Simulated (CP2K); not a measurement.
# Core excitations of 2-methylthiopyridine

Wanted: line positions and strengths at the S L₂,₃ edge of 2-methylthiopyridine.

Main program and level: CP2K 2026.2; linear-response TDDFT with core-valence separation, all-electron GAPW.

## Step 1: Set-up

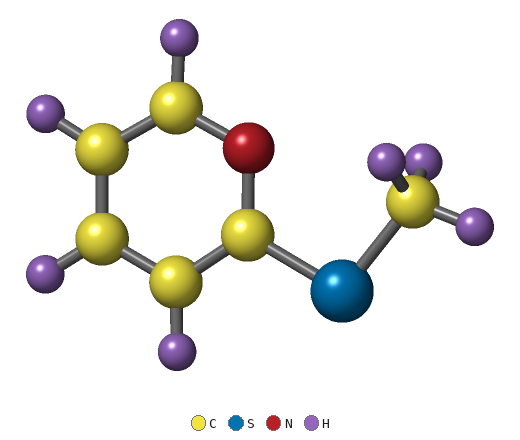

The starting structure, seen tilted (carbon yellow, sulfur blue, nitrogen red, hydrogen purple).

Bond lengths: C1–S2 1.811 Å, S2–C3 1.785 Å, C3–C4 1.391 Å, C4–C5 1.393 Å, C5–C6 1.389 Å, C6–C7 1.384 Å, C3–N8 1.352 Å, C7–N8 1.351 Å, C1–H9 1.094 Å, C1–H10 1.094 Å, C1–H11 1.094 Å, C4–H12 1.085 Å, C5–H13 1.086 Å, C6–H14 1.084 Å. Angles: C1–S2–C3 100.5°, S2–C1–H9 108.9°, S2–C1–H10 110.8°, S2–C1–H11 110.8°, H9–C1–H10 108.2°, H9–C1–H11 108.2°, H10–C1–H11 109.8°, S2–C3–C4 118.6°, S2–C3–N8 118.8°, C4–C3–N8 122.6°, C3–C4–C5 118.9°, C3–C4–H12 120.9°, C5–C4–H12 120.2°, C4–C5–C6 119.2°.

## Step 2: Geometry

The start structure is a rough guess, built from the bonding pattern.

The input, run.inp:

```
&GLOBAL
  PROJECT mol
  RUN_TYPE GEO_OPT
  PRINT_LEVEL LOW
  PREFERRED_DIAG_LIBRARY SCALAPACK
&END GLOBAL
&MOTION
  &GEO_OPT
    OPTIMIZER BFGS
    MAX_ITER 60
    MAX_FORCE 6.0E-4
    MAX_DR 6.0E-3
    RMS_DR 3.0E-3
  &END GEO_OPT
&END MOTION
&FORCE_EVAL
  &DFT
    BASIS_SET_FILE_NAME BASIS_MOLOPT_UZH
    POTENTIAL_FILE_NAME POTENTIAL_UZH
    CHARGE 0
    &MGRID
      CUTOFF 320
      REL_CUTOFF 40
    &END MGRID
    &SCF
      EPS_SCF 1.0E-6
      MAX_SCF 60
    &END SCF
    &XC
      &XC_FUNCTIONAL PBE
      &END XC_FUNCTIONAL
    &END XC
  &END DFT
  &SUBSYS
    &CELL
      ABC 15 15 15
      PERIODIC XYZ
    &END CELL
    &TOPOLOGY
      &CENTER_COORDINATES
      &END CENTER_COORDINATES
    &END TOPOLOGY
    &COORD
      C    -2.867300    0.489200   -0.092900
      S    -1.868600   -0.622200   -1.116800
      C    -0.248200   -0.330200   -0.426200
      C     0.836700   -1.019800   -0.957300
      C     2.103300   -0.796200   -0.422800
      C     2.248900    0.106100    0.622700
      C     1.115800    0.749100    1.090700
      N    -0.124000    0.551300    0.591100
      H    -3.912000    0.417100   -0.407800
      H    -2.808100    0.205100    0.961500
      H    -2.544500    1.526800   -0.216000
      H     0.705600   -1.721600   -1.774500
      H     2.966100   -1.322700   -0.820600
      H     3.220100    0.303900    1.062200
      H     1.176100    1.463900    1.906600
    &END COORD
    &KIND C
      BASIS_SET TZV2P-MOLOPT-PBE-GTH-q4
      POTENTIAL GTH-PBE-q4
    &END KIND
    &KIND S
      BASIS_SET TZV2P-MOLOPT-PBE-GTH-q6
      POTENTIAL GTH-PBE-q6
    &END KIND
    &KIND N
      BASIS_SET TZV2P-MOLOPT-PBE-GTH-q5
      POTENTIAL GTH-PBE-q5
    &END KIND
    &KIND H
      BASIS_SET TZV2P-MOLOPT-PBE-GTH-q1
      POTENTIAL GTH-PBE-q1
    &END KIND
  &END SUBSYS
&END FORCE_EVAL
```

Launch:

```sh
> OMP_NUM_THREADS=2 cp2k.psmp -i run.inp -o run.out
```

Numbers of over 12 decimals in the logs are rounded to 6 here.

The program printed:

```text
 [... set-up and first SCF ...]
    20 DIIS/Diag.  0.65E-06    1.6     0.00000038       -58.4297008019 -6.89E-13
  *** SCF run converged in    20 steps ***
  Electronic density on regular grids:        -41.9999999998        0.0000000002
  Core density on regular grids:               41.9999999966       -0.0000000034
  Total charge density on r-space grids:       -0.0000000031
  Total charge density g-space grids:          -0.0000000031
  Overlap energy of the core charge distribution:               3.47152e-06
[...]
Total charge density on r-space grids:       -0.0000000029
  Total charge density g-space grids:          -0.0000000029
  Overlap energy of the core charge distribution:               3.09155e-06
  Self energy of the core charge distribution:               -138.854869
  Core Hamiltonian energy:                                     41.103645
  Hartree energy:                                              57.010213
  Exchange-correlation energy:                                -17.689911
  Total energy:                                               -58.430919
 ENERGY| Total FORCE_EVAL ( QS ) energy [hartree]            -58.430919
```

Run time: 3 min. Hardware: 2 threads of Arm Neoverse V2, shared host; peak memory 1.6 GiB.

The optimisation converged. Bond lengths (Å): C1–S2 1.805, S2–C3 1.764, C3–C4 1.412, C3–N8 1.342, C4–C5 1.387, C5–C6 1.402, C6–C7 1.392, C7–N8 1.349, C–H 1.088 to 1.096.

## Step 3: S L₂,₃ edge, PBEh(45%), aug-cc-pVDZ

One atom of each bonding pattern is excited: S2 (bonded to 2 C).

The input, run.inp:

```
&GLOBAL
  PROJECT mol
  RUN_TYPE ENERGY
  PRINT_LEVEL LOW
  PREFERRED_DIAG_LIBRARY SCALAPACK
&END GLOBAL
&FORCE_EVAL
  &DFT
    BASIS_SET_FILE_NAME EMSL_BASIS_SETS
    POTENTIAL_FILE_NAME POTENTIAL
    AUTO_BASIS RI_XAS MEDIUM
    CHARGE 0
    &MGRID
      CUTOFF 300
      REL_CUTOFF 50
      NGRIDS 5
    &END MGRID
    &QS
      METHOD GAPW
    &END QS
    &POISSON
      PERIODIC NONE
      PSOLVER WAVELET
    &END POISSON
    &SCF
      SCF_GUESS ATOMIC
      EPS_SCF 1.0E-07
      MAX_SCF 60
    &END SCF
    &RELATIVISTIC
      METHOD ZORA
      ZORA_TYPE MP
      TRANSFORMATION ATOM
    &END RELATIVISTIC
    &XC
      &XC_FUNCTIONAL
        &HYB_GGA_XC_PBEH
          _BETA 0.45
        &END HYB_GGA_XC_PBEH
      &END XC_FUNCTIONAL
      &HF
        FRACTION 0.45
        &MEMORY
          MAX_MEMORY 4800
        &END MEMORY
      &END HF
    &END XC
    &XAS_TDP
      &DONOR_STATES
        DEFINE_EXCITED BY_INDEX
        ATOM_LIST 2
        STATE_TYPES 2p
        N_SEARCH 12
        LOCALIZE
      &END DONOR_STATES
      TAMM_DANCOFF T
      N_EXCITED 16
      EXCITATIONS RCS_SINGLET
      EXCITATIONS RCS_TRIPLET
      SOC
      GRID S 150 200
      &KERNEL
        RI_REGION 3
        &XC_FUNCTIONAL
          &HYB_GGA_XC_PBEH
            _BETA 0.45
          &END HYB_GGA_XC_PBEH
        &END XC_FUNCTIONAL
        &EXACT_EXCHANGE
          FRACTION 0.45
        &END EXACT_EXCHANGE
      &END KERNEL
    &END XAS_TDP
    &LOCALIZE
    &END LOCALIZE
  &END DFT
  &SUBSYS
    &CELL
      ABC 16 16 16
      PERIODIC NONE
    &END CELL
    &TOPOLOGY
      &CENTER_COORDINATES
      &END CENTER_COORDINATES
    &END TOPOLOGY
    &COORD
      C    -2.864049    0.494683   -0.092639
      S    -1.851543   -0.609466   -1.100150
      C    -0.255347   -0.320221   -0.407661
      C     0.836432   -1.024101   -0.960822
      C     2.099445   -0.804265   -0.430488
      C     2.248220    0.106556    0.624959
      C     1.108008    0.749776    1.098817
      N    -0.132022    0.549581    0.607158
      H    -3.891362    0.376644   -0.456219
      H    -2.802306    0.216050    0.965087
      H    -2.537889    1.534001   -0.210486
      H     0.682370   -1.719667   -1.785553
      H     2.963227   -1.332471   -0.835003
      H     3.221797    0.313118    1.065447
      H     1.175019    1.469782    1.917552
    &END COORD
    &KIND C
      BASIS_SET aug-cc-pVDZ
      POTENTIAL ALL
    &END KIND
    &KIND S
      BASIS_SET aug-cc-pVDZ
      POTENTIAL ALL
    &END KIND
    &KIND N
      BASIS_SET aug-cc-pVDZ
      POTENTIAL ALL
    &END KIND
    &KIND H
      BASIS_SET aug-cc-pVDZ
      POTENTIAL ALL
    &END KIND
  &END SUBSYS
&END FORCE_EVAL
```

The program printed:

```text
[banner, memory and clock lines left out]
 [... set-up lines ...]
 [... banner ...]
 TOTAL NUMBERS AND MAXIMUM NUMBERS
  Total number of            - Atomic kinds:                                   4
                             - Atoms:                                         15
                             - Shell sets:                                    99
                             - Shells:                                       109
                             - Primitive Cartesian functions:                192
                             - Cartesian basis functions:                    267
                             - Spherical basis functions:                    251
  Maximum angular momentum of the orbital basis functions:                     2
 SCF PARAMETERS         Density guess:                                    ATOMIC
                        max_scf:                                              60
                        max_scf_history:                                       0
                        max_diis:                                              4
                        eps_scf:                                        1.00E-07
                        eps_scf_history:                                0.00E+00
                        eps_diis:                                       1.00E-01
                        eps_eigval:                                     1.00E-05
                        level_shift [a.u.]:                             0.000000
                        Mixing method:                           DIRECT_P_MIXING
                        No outer SCF
 Extrapolation method: initial_guess
 Number of electrons:                                                         66
 Number of occupied orbitals:                                                 33
 Number of molecular orbitals:                                                33
 Number of orbital functions:                                                251
 Number of independent orbital functions:                                    251
 SCF WAVEFUNCTION OPTIMIZATION
  Step     Update method      Time    Convergence         Total energy    Change
     1 P_Mix/Diag. 0.40E+00   34.4     3.74615012      -689.4934094519 -6.89E+02
     2 P_Mix/Diag. 0.40E+00    6.7     2.18445005      -688.2470467962  1.25E+00
     3 P_Mix/Diag. 0.40E+00    6.7     1.33480409      -687.6804970333  5.67E-01
     4 P_Mix/Diag. 0.40E+00    6.7     0.80799435      -687.4089823640  2.72E-01
     5 P_Mix/Diag. 0.40E+00    6.7     0.48704647      -687.2714750716  1.38E-01
     6 P_Mix/Diag. 0.40E+00    6.7     0.29187427      -687.1984018280  7.31E-02
     7 P_Mix/Diag. 0.40E+00    6.6     0.17381303      -687.1580715359  4.03E-02
     8 P_Mix/Diag. 0.40E+00    6.7     0.10277628      -687.1351892004  2.29E-02
     9 P_Mix/Diag. 0.40E+00    6.6     0.06027521      -687.1219558353  1.32E-02
    10 DIIS/Diag.  0.77E-03    6.7     0.03407323      -687.1142043124  7.75E-03
    11 DIIS/Diag.  0.53E-04    6.6     0.00022832      -687.1028740808  1.13E-02
    12 DIIS/Diag.  0.16E-04    6.7     0.00007972      -687.1028740941 -1.34E-08
    13 DIIS/Diag.  0.80E-05    6.7     0.00004348      -687.1028740955 -1.34E-09
    14 DIIS/Diag.  0.24E-05    6.7     0.00001092      -687.1028740958 -3.04E-10
    15 DIIS/Diag.  0.12E-05    6.6     0.00000363      -687.1028740958 -1.94E-11
    16 DIIS/Diag.  0.97E-06    6.6     0.00000148      -687.1028740958 -2.05E-12
    17 DIIS/Diag.  0.31E-06    6.6     0.00000036      -687.1028740958 -1.36E-12
    18 DIIS/Diag.  0.60E-07    6.6     0.00000017      -687.1028740958 -1.14E-13
    19 DIIS/Diag.  0.36E-07    6.6     0.00000002      -687.1028740958 -2.27E-13
  *** SCF run converged in    19 steps ***
  Electronic density on regular grids:        -46.0058708636       19.9941291364
  Core density on regular grids:               66.0000000000       -0.0000000000
  Hard and soft densities (Lebedev):         -315.1733944654     -295.1792657753
  Total Rho_soft + Rho1_hard - Rho1_soft      -65.9999995536
  Total charge density (r-space):               0.0000004464
  Total Rho_soft + Rho0_soft (g-space):         0.0000005391
  Overlap energy of the core charge distribution:               1.11788e-05
  Self energy of the core charge distribution:               -404.292866
  Core Hamiltonian energy:                                   -278.193470
  Hartree energy:                                             137.531185
  Exchange-correlation energy:                                -12.463893
  Hartree-Fock Exchange energy:                               -29.334242
  GAPW| Exc from hard and soft atomic rho1:                   -25.520482
  GAPW| local Eh = 1 center integrals:                        -74.829118
  Total energy:                                              -687.102874
  !===========================================================================!
  !                              XAS TDP                                      !
  !    Starting TDDFPT driven X-rays absorption spectroscopy calculations     !
  !===========================================================================!
  # Create and initialize the XAS_TDP environment
 LOCALIZE| The spread relative to a set of orbitals is computed
 LOCALIZE| Orbitals to be localized: Those with index between          1 and       12
 LOCALIZE| Spread defined by the Berry phase operator
 LOCALIZE| Optimal unitary transformation generated by Jacobi algorithm
  XAS_TDP| Reference calculation: Restricted Closed-Shell Kohn-Sham
  XAS_TDP| Tamm-Dancoff Approximation (TDA): On
  XAS_TDP| Transition Dipole Representation: VELOCITY
  XAS_TDP| EPS_PGF_XAS: 1.0E-05 (= EPS_PGF_ORB)
  XAS_TDP| EPS_FILTER: 1.0E-10
  XAS_TDP| Radial Grid(s) Info: Kind,  na,  nr
                                   S, 150, 200
  XAS_TDP| RI Region's Radius:  3.00 Ang
  XAS_TDP| XC Kernel Functional(s) used for the kernel:
 [... set-up lines ...]
  XAS_TDP| Exact Exchange Kernel: Yes
  EXACT_EXCHANGE| Scale: 0.450
  EXACT_EXCHANGE| Potential : Coulomb
  EXACT_EXCHANGE| EPS_SCREENING: 1.0E-08
  XAS_TDP| Overlap matrix occupation:  1.00
  # Localizing core orbitals for better identification
    Spread Functional     sum_in -w_i ln(|z_in|^2)    sum_in w_i(1-|z_in|^2)
                          sum_in w_i(1-|z_in|^2)/n
    Initial Spread (Berry) :                 1.7010851527        1.6986103593
                                             0.1415508633
    Localization by iterative Jacobi rotation
    Localization  for spin   1 converged in   1932 iterations
    Spread Functional     sum_in -w_i ln(|z_in|^2)    sum_in w_i(1-|z_in|^2)
                          sum_in w_i(1-|z_in|^2)/n
    Total Spread (Berry) :                   1.4700595788        1.4684581670
                                             0.1223715139
  # Diagonalize localized MOs wrt the KS matrix in the subspace of each excited
    atom for better donor state identification.
  # Assign the relevant subset of the   12  lowest energy MOs to excited atoms
                    Associated    Associated        Distance to   MO spread (Ang^2)
  Spin  MO index    atom index     atom kind    MO center (Ang)   -w_i ln(|z_ij|^2)
     1         1             2             S          3.923E-06           3.565E-03
     1         9             2             S          2.241E-03           7.645E-02
     1        10             2             S          1.023E-04           6.829E-02
     1        11             2             S          2.108E-03           6.818E-02
     1        12             2             S          4.626E-05           6.805E-02
  # Integrating the xc kernel on the atomic grids ...
      Excited atom, natoms in RI_REGION:
                 2                    9
  # Computing the RI 3-center Coulomb integrals ...
  # Computing the RI 3-center Exchange integrals for batch    1(/   1) of 1 atoms of kind: S
  # Start of calculations for donor state of type 2p for atom   2 of kind S
    The following localized MO(s) have been associated with the donor state(s)
    based on the overlap with the components of a minimal STO basis:
                                             Spin   MO index     overlap(sum)
                                                1         10          1.58452
                                                1         11          1.54102
                                                1         12          1.27691
    The next best overlap for spin 1 is 0.01437 for MO with index    9
    Mulliken population analysis retricted to the associated MO(s) yields:
                                                  Spin  MO index     charge
                                                     1        10      1.003
                                                     1        11      1.001
                                                     1        12      1.000
    Calculations done:
    First singlet XAS excitation energy (eV):                164.285070
    First triplet XAS excitation energy (eV):                164.071516
    First SOC XAS excitation energy (eV):                    163.722084
  !===========================================================================!
  !     End of TDDFPT driven X-rays absorption spectroscopy calculations      !
  !===========================================================================!
 ENERGY| Total FORCE_EVAL ( QS ) energy [hartree]           -687.102874
```

The job ended after 2.7 min (2 threads; peak memory 4 GiB; 4.8 min of CPU time).

251 basis functions. The leading line of an atom is its first one with 35 % of the strongest within 2.5 eV of its lowest line over the strength cut. The first lines with a strength over 0.0003, states within 0.01 eV together:

```csv
atom,energy (eV),states,"strength, one atom"
S2 (bonded to 2 C),163.89,1,0.0018
,164.14,1,0.0014
,164.66,1,0.0005
,164.73,2,0.0005
,164.98,1,0.0014
,165.22,1,0.0031
,165.33,1,0.0015
```

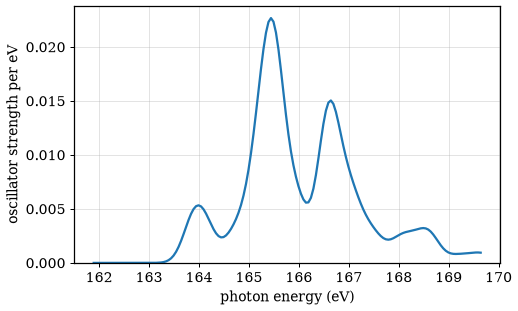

The S L₂,₃ spectrum of all atoms, Gaussian full width 0.5 eV.

## Step 4: GW2X correction, S L₂,₃ edge

Changed: GW2X switched on. The orbitals of the earlier run with this functional and basis are copied in, so most of the SCF is skipped.

Edit run.inp of step 3 so:

```diff
@@ -25,3 +25,3 @@
     &SCF
-      SCF_GUESS ATOMIC
+      SCF_GUESS RESTART
       EPS_SCF 1.0E-07
@@ -72,2 +72,4 @@
       &END KERNEL
+      &GW2X
+      &END GW2X
     &END XAS_TDP
```

The program printed:

```text
 [... SCF ...]
 Total energy:                                              -687.102874
 [...]
  # Start of calculations for donor state of type 2p for atom   2 of kind S
    The following localized MO(s) have been associated with the donor state(s)
    based on the overlap with the components of a minimal STO basis:
                                             Spin   MO index     overlap(sum)
                                                1         10          1.58452
                                                1         11          1.54102
                                                1         12          1.27691
    The next best overlap for spin 1 is 0.01437 for MO with index    9
    Mulliken population analysis retricted to the associated MO(s) yields:
                                                  Spin  MO index     charge
                                                     1        10      1.003
                                                     1        11      1.001
                                                     1        12      1.000
    - GW2X correction for donor MO with spin  1 and MO index   10:
                             iteration                convergence (eV)
                                     1                        9.143040
                                     2                        1.101871
                                     3                        0.008677
      Final GW2X shift for this donor MO (eV):   2.955448
    - GW2X correction for donor MO with spin  1 and MO index   11:
                             iteration                convergence (eV)
                                     1                        9.152594
[...]
Final GW2X shift for this donor MO (eV):   3.008365
    - GW2X correction for donor MO with spin  1 and MO index   12:
                             iteration                convergence (eV)
[...]
2                        1.121998
                                     3                        0.007387
      Final GW2X shift for this donor MO (eV):   3.043441
    Calculations done:
    First singlet XAS excitation energy (eV):                167.328507
    First triplet XAS excitation energy (eV):                167.027387
    First SOC XAS excitation energy (eV):                    166.701075
    Ionization potentials for XPS (GW2X + SOC):              171.557397
                                                             170.512745
                                                             170.418463
  !===========================================================================!
  !     End of TDDFPT driven X-rays absorption spectroscopy calculations      !
  !===========================================================================!
 ENERGY| Total FORCE_EVAL ( QS ) energy [hartree]           -684.971461
```

It took 49 s on 2 threads; peak memory 4.2 GiB.

The closing ENERGY line (-684.971 Ha) differs from the SCF total energy (-687.103 Ha); it is printed after the GW2X step and isn't used here.

The lowest line over the strength cut lies at 166.90 eV, against 163.89 eV (PBEh(45%), aug-cc-pVDZ).

Core ionisation energies at this level: S2 170.42/170.51/171.56 eV; the 2p½ level lies 1.09 eV above the 2p3/2 pair.

[end of part 1 of 2]

[Banner, clock and machine lines of the logs are left out without a mark of their own.]

[Logs are printed without paths, hosts, clocks, repeated set-up lines and the standing remarks that a program may print on its own settings, such as how far it seeks lower states.]

[Hosts, paths, dates, database ids (printed as entryN), source tags and the programs' standing remarks are cut or masked in the printed files.]
